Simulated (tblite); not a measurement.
# Run report: C₄H₁₃NSi₃, geometry relaxation (part 1 of 2)

C₄H₁₃NSi₃, SMILES CC[Si]([SiH3])([SiH3])CC#N, computed with GFN2-xTB geometry optimisation, gas phase (tblite 0.8.0).

It belongs to a series of runs on one base structure; here: H on C replaced by CN.

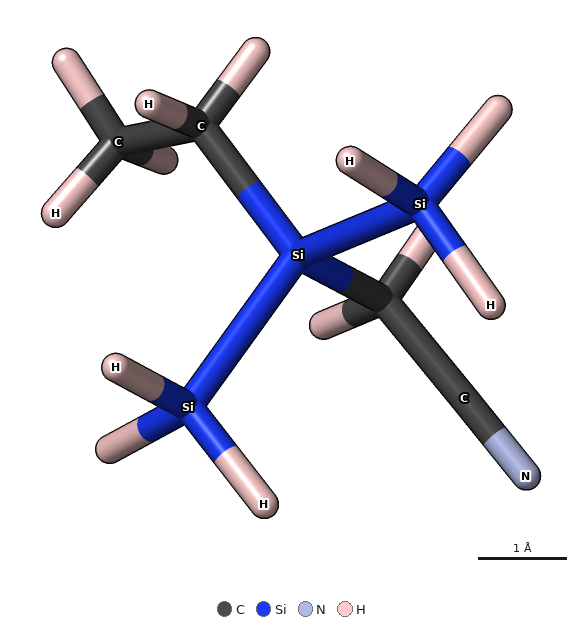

*The starting structure (stick view, seen at a tilt).*

**The input**
```
{"job": {"kind": "relax", "xc": "GFN2-xTB", "basis": "xTB"}, "charge": 0, "multiplicity": 1}
C     -2.465500    -0.969800    -0.042400
C     -1.532600    -0.062000    -0.836500
Si     0.209900     0.130200    -0.121900
Si     0.131400     1.299400     1.843800
Si     1.435200     1.435800    -1.551200
C      1.031800    -1.510300     0.114200
C      2.410200    -1.413300     0.624700
N      3.499300    -1.330700     1.037000
H     -3.440000    -1.023400    -0.544000
H     -2.087200    -1.988000     0.043100
H     -2.647200    -0.590500     0.970300
H     -1.993800     0.919800    -0.923300
H     -1.446600    -0.468200    -1.832900
H     -0.590500     2.570900     1.655000
H      1.499300     1.572000     2.349100
H     -0.600100     0.472000     2.864400
H      0.723300     2.717700    -1.807600
H      2.774000     1.709500    -0.987400
H      1.588000     0.709600    -2.836500
H      1.052800    -2.050200    -0.829800
H      0.439400    -2.113500     0.811200
```

The first line tells a small driver script what to run in tblite; the rest is the geometry in Å.

Machine: 1 CPU thread, shared host.

Command:
```bash
OMP_NUM_THREADS=1 python <driver script> task.json out
```

**Log**
```
step      E/eV     max force
  0    -631.77547    2.944
  1    -631.81865    6.732
  2    -631.96755    1.287
  3    -631.99635    0.411
  4    -632.01896    0.527
  5    -632.03910    0.663
  6    -632.05695    0.439
  7    -632.07640    0.306
  8    -632.09243    0.407
  9    -632.10567    0.419
 10    -632.11604    0.245
 11    -632.12396    0.180
 12    -632.12940    0.166
 13    -632.13253    0.158
 14    -632.13470    0.104
 15    -632.13661    0.088
 16    -632.13807    0.079
 17    -632.13928    0.089
 18    -632.14057    0.118
 19    -632.14215    0.115
 20    -632.14400    0.142
 21    -632.14580    0.134
 22    -632.14722    0.099
 23    -632.14837    0.076
 24    -632.14958    0.072
 25    -632.15094    0.099
 26    -632.15231    0.115
 27    -632.15345    0.081
 28    -632.15433    0.061
 29    -632.15524    0.070
 30    -632.15650    0.088
 31    -632.15808    0.114
 32    -632.15947    0.089
 33    -632.16032    0.054
 34    -632.16089    0.052
 35    -632.16150    0.076
 36    -632.16228    0.079
 37    -632.16303    0.079
 38    -632.16356    0.055
 39    -632.16392    0.038
 40    -632.16423    0.051
 41    -632.16451    0.044
 42    -632.16472    0.034
 43    -632.16489    0.029
 44    -632.16509    0.034
 45    -632.16532    0.043
 46    -632.16557    0.037
 47    -632.16580    0.036
 48    -632.16609    0.041
 49    -632.16650    0.055
 50    -632.16701    0.062
 51    -632.16739    0.038
 52    -632.16756    0.023
 53    -632.16763    0.019
 54    -632.16771    0.022
 55    -632.16779    0.020
 56    -632.16788    0.023
 57    -632.16797    0.021
 58    -632.16807    0.028
 59    -632.16821    0.032
 60    -632.16836    0.033
 61    -632.16849    0.040
 62    -632.16860    0.035
 63    -632.16872    0.032
 64    -632.16884    0.028
 65    -632.16895    0.024
 66    -632.16905    0.030
 67    -632.16915    0.029
 68    -632.16926    0.031
 69    -632.16934    0.022
 70    -632.16939    0.013
 71    -632.16942    0.016
 72    -632.16946    0.018
 73    -632.16951    0.017
 74    -632.16955    0.013
 75    -632.16957    0.010
 76    -632.16959    0.013
 77    -632.16962    0.016
 78    -632.16965    0.017
 79    -632.16969    0.014
 80    -632.16972    0.014
 81    -632.16975    0.015
 82    -632.16979    0.017
 83    -632.16984    0.020
 84    -632.16988    0.016
 85    -632.16991    0.014
 86    -632.16994    0.013
 87    -632.16997    0.013
 88    -632.17000    0.015
 89    -632.17004    0.013
 90    -632.17008    0.016
 91    -632.17012    0.017
 92    -632.17016    0.021
 93    -632.17021    0.022
 94    -632.17026    0.015
 95    -632.17029    0.013
 96    -632.17032    0.011
 97    -632.17034    0.013
 98    -632.17036    0.016
 99    -632.17039    0.015
100    -632.17042    0.010
101    -632.17043    0.010
```

**Trajectory as extended XYZ (Å, eV, eV/Å), 11 of the 102 frames kept, from step=0 to step=101**
```
21
Properties=species:S:1:pos:R:3:forces:R:3 step=0 energy=-631.77547
C    -2.4655   -0.9698   -0.0424   -0.5150   0.0300   0.1470
C    -1.5326   -0.0620   -0.8365   -0.3110  -0.4210   0.2180
Si    0.2099    0.1302   -0.1219   -0.2420   1.8560   0.0450
Si    0.1314    1.2994    1.8438   -0.1420  -0.1720   0.9650
Si    1.4352    1.4358   -1.5512    0.3050   0.2030  -0.6190
C     1.0318   -1.5103    0.1142    1.6130  -1.4250   0.7200
C     2.4102   -1.4133    0.6247    1.1670   0.0590   0.5090
N     3.4993   -1.3307    1.0370   -2.7430  -0.1710  -1.0540
H    -3.4400   -1.0234   -0.5440    0.1770  -0.0410   0.1230
H    -2.0872   -1.9880    0.0431    0.0750   0.0930  -0.0550
H    -2.6472   -0.5905    0.9703    0.1580  -0.0220  -0.2370
H    -1.9938    0.9198   -0.9233    0.0480   0.0410  -0.0350
H    -1.4466   -0.4682   -1.8329   -0.1030  -0.0730  -0.4730
H    -0.5905    2.5709    1.6550    0.1170  -0.1660   0.1230
H     1.4993    1.5720    2.3491   -0.4190  -0.0170  -0.0630
H    -0.6001    0.4720    2.8644    0.2740   0.4720  -0.1900
H     0.7233    2.7177   -1.8076    0.2970  -0.3510   0.0190
H     2.7740    1.7095   -0.9874   -0.2910   0.0090  -0.2180
H     1.5880    0.7096   -2.8365    0.0970   0.3250   0.1300
H     1.0528   -2.0502   -0.8298    0.1850  -0.1720  -0.1090
H     0.4394   -2.1135    0.8112    0.2550  -0.0570   0.0550
21
Properties=species:S:1:pos:R:3:forces:R:3 step=10 energy=-632.11604
C    -2.4782   -0.9784   -0.0454    0.0110  -0.0450   0.0470
C    -1.5399   -0.0916   -0.8544   -0.0900   0.0130  -0.0390
Si    0.2129    0.1992   -0.1109    0.0510  -0.0550   0.0150
Si    0.1019    1.2838    1.9523   -0.0210   0.0260   0.0970
Si    1.4738    1.4311   -1.6366    0.0570   0.0730  -0.0740
C     1.0254   -1.5652    0.1151   -0.0680   0.0490  -0.0350
C     2.3491   -1.4323    0.6071    0.2210   0.0690   0.0810
N     3.4155   -1.3083    1.0057    0.0500   0.0440   0.0210
H    -3.4586   -1.0478   -0.5154    0.0310   0.0270  -0.0400
H    -2.0825   -1.9872    0.0411    0.0300  -0.0300   0.0160
H    -2.6198   -0.5768    0.9543    0.0300   0.0110   0.0690
H    -1.9970    0.8943   -0.9447   -0.0270   0.0560  -0.0310
H    -1.4790   -0.4826   -1.8715    0.0710  -0.0410  -0.0070
H    -0.5887    2.5714    1.7459    0.0300  -0.1490   0.0940
H     1.4608    1.5966    2.4201   -0.1800  -0.0680   0.0210
H    -0.6171    0.5395    3.0054    0.1060   0.1450  -0.0760
H     0.7944    2.7195   -1.8648    0.0770  -0.1330  -0.0500
H     2.7876    1.7458   -1.0617   -0.0850  -0.0590  -0.1190
H     1.6622    0.7826   -2.9464    0.0240   0.1120   0.1090
H     1.0886   -2.1030   -0.8314   -0.1560  -0.0190  -0.0460
H     0.4797   -2.1736    0.8358   -0.1620  -0.0250  -0.0520
21
Properties=species:S:1:pos:R:3:forces:R:3 step=20 energy=-632.14400
C    -2.4611   -0.9784   -0.0353   -0.0130  -0.0130   0.0250
C    -1.5346   -0.0918   -0.8555    0.0330   0.0200  -0.0180
Si    0.2190    0.2090   -0.1127    0.0260   0.1050   0.0350
Si    0.0888    1.2698    1.9689   -0.0110   0.0500   0.0420
Si    1.4849    1.4295   -1.6559    0.0220   0.0090  -0.0330
C     1.0130   -1.5601    0.1109   -0.0050   0.0070   0.0100
C     2.3432   -1.4379    0.6051   -0.0980   0.0950  -0.0400
N     3.4042   -1.2715    1.0024    0.0560  -0.0310   0.0210
H    -3.4403   -1.0457   -0.5049   -0.0300  -0.0060  -0.0100
H    -2.0643   -1.9855    0.0487    0.0440  -0.0740   0.0050
H    -2.5967   -0.5811    0.9672    0.0190   0.0410   0.0470
H    -2.0063    0.8843   -0.9735    0.0030   0.0470  -0.0020
H    -1.4526   -0.5045   -1.8618    0.0200  -0.0480  -0.0430
H    -0.6167    2.5491    1.8013    0.0260  -0.0520   0.0080
H     1.4309    1.5678    2.4709   -0.0240  -0.0080  -0.0130
H    -0.6116    0.5674    3.0492   -0.0220  -0.0510  -0.0150
H     0.8106    2.7071   -1.9170    0.0250  -0.0200   0.0070
H     2.8105    1.7256   -1.1146   -0.0190   0.0010  -0.0070
H     1.6943    0.8124   -2.9698   -0.0170  -0.0340   0.0010
H     1.0406   -2.0913   -0.8407   -0.0080  -0.0240  -0.0380
H     0.4353   -2.1572    0.8168   -0.0290  -0.0160   0.0170
21
Properties=species:S:1:pos:R:3:forces:R:3 step=30 energy=-632.15650
C    -2.4260   -0.9748   -0.0191   -0.0140  -0.0120   0.0140
C    -1.5164   -0.0891   -0.8590    0.0150   0.0260  -0.0350
Si    0.2188    0.2606   -0.1089    0.0490   0.0670   0.0300
Si    0.0700    1.2571    2.0044   -0.0010  -0.0070  -0.0620
Si    1.5026    1.4231   -1.6839   -0.0310  -0.0260   0.0380
C     0.9763   -1.5180    0.1009    0.0350  -0.0630   0.0180
C     2.3058   -1.4060    0.5922    0.0070  -0.0090  -0.0030
N     3.3701   -1.2595    0.9889    0.0490   0.0010   0.0190
H    -3.4104   -1.0516   -0.4753   -0.0500  -0.0030  -0.0010
H    -2.0229   -1.9803    0.0648    0.0410  -0.0380   0.0060
H    -2.5466   -0.5715    0.9832   -0.0070   0.0370   0.0340
H    -2.0046    0.8726   -1.0148   -0.0520   0.0340  -0.0150
H    -1.4058   -0.5369   -1.8474   -0.0250  -0.0170  -0.0620
H    -0.6430    2.5295    1.8553   -0.0060   0.0210   0.0370
H     1.4104    1.5402    2.5127   -0.0010   0.0080   0.0220
H    -0.6364    0.5067    3.0477   -0.0120  -0.0340  -0.0070
H     0.8412    2.6999   -1.9596    0.0040   0.0500  -0.0280
H     2.8326    1.7098   -1.1558    0.0280   0.0070   0.0040
H     1.6884    0.7687   -2.9822   -0.0130  -0.0350  -0.0080
H     0.9940   -2.0522   -0.8493    0.0090   0.0020  -0.0520
H     0.3930   -2.1111    0.8048   -0.0250  -0.0090   0.0500
21
Properties=species:S:1:pos:R:3:forces:R:3 step=40 energy=-632.16423
C    -2.4029   -0.9664   -0.0092   -0.0080  -0.0050   0.0110
C    -1.5161   -0.0812   -0.8774   -0.0080   0.0030   0.0010
Si    0.2163    0.2915   -0.1152    0.0040   0.0150   0.0070
Si    0.0526    1.2525    2.0150   -0.0020  -0.0370  -0.0350
Si    1.5106    1.4279   -1.6979   -0.0230  -0.0290   0.0250
C     0.9685   -1.4978    0.1028   -0.0020  -0.0030  -0.0090
C     2.3012   -1.4005    0.5897    0.0100   0.0210   0.0020
N     3.3676   -1.2616    0.9851   -0.0010  -0.0130  -0.0040
H    -3.3974   -1.0662   -0.4406   -0.0050   0.0020  -0.0230
H    -1.9802   -1.9645    0.0830   -0.0010   0.0000   0.0150
H    -2.5102   -0.5448    0.9880   -0.0050   0.0050   0.0150
H    -2.0277    0.8663   -1.0518    0.0090   0.0220   0.0150
H    -1.4053   -0.5480   -1.8587    0.0040   0.0010  -0.0010
H    -0.6636    2.5285    1.9319   -0.0230   0.0060   0.0070
H     1.3816    1.5285    2.5572    0.0030  -0.0090   0.0030
H    -0.6553    0.4370    3.0094   -0.0050  -0.0010  -0.0020
H     0.8855    2.7156   -2.0115    0.0010   0.0090  -0.0180
H     2.8515    1.7017   -1.1886    0.0120  -0.0070  -0.0020
H     1.6608    0.7113   -2.9685    0.0070   0.0040  -0.0180
H     0.9742   -2.0272   -0.8515    0.0250   0.0000  -0.0080
H     0.3794   -2.0856    0.8083    0.0080   0.0170   0.0210
21
Properties=species:S:1:pos:R:3:forces:R:3 step=50 energy=-632.16701
C    -2.4007   -0.9557    0.0005   -0.0090  -0.0080   0.0130
C    -1.5180   -0.0712   -0.8732   -0.0220  -0.0060  -0.0040
Si    0.2174    0.3057   -0.1240    0.0090   0.0210   0.0240
Si    0.0318    1.2375    2.0174    0.0080  -0.0560  -0.0250
Si    1.5138    1.4211   -1.7173   -0.0100  -0.0200   0.0220
C     0.9796   -1.4775    0.1021   -0.0060   0.0000  -0.0050
C     2.3127   -1.3855    0.5879    0.0410   0.0080   0.0220
N     3.3818   -1.2688    0.9832   -0.0030   0.0120  -0.0070
H    -3.3908   -1.0711   -0.4372   -0.0020   0.0010  -0.0200
H    -1.9688   -1.9484    0.1103   -0.0010   0.0100  -0.0040
H    -2.5209   -0.5243    0.9921    0.0030   0.0170   0.0100
H    -2.0293    0.8771   -1.0448   -0.0030   0.0130   0.0100
H    -1.4138   -0.5384   -1.8549    0.0050  -0.0050  -0.0050
H    -0.6972    2.5062    1.9729   -0.0240   0.0320  -0.0120
H     1.3572    1.5029    2.5717    0.0140   0.0050   0.0120
H    -0.6761    0.3925    2.9870   -0.0020  -0.0100   0.0040
H     0.9163    2.7140   -2.0558   -0.0230   0.0310  -0.0030
H     2.8578    1.6783   -1.2104    0.0330   0.0000   0.0110
H     1.6574    0.6924   -2.9801    0.0060  -0.0250  -0.0400
H     0.9901   -2.0174   -0.8466   -0.0180   0.0000   0.0080
H     0.3908   -2.0524    0.8187    0.0040  -0.0200  -0.0110
```

Run time: the GFN2-xTB geometry optimisation behind this (21 atoms in its input) needed 0.92 s (wall time) on one thread of Arm Neoverse V2, with a peak memory of 0.18 GiB. The machine was shared, so the time is rough.
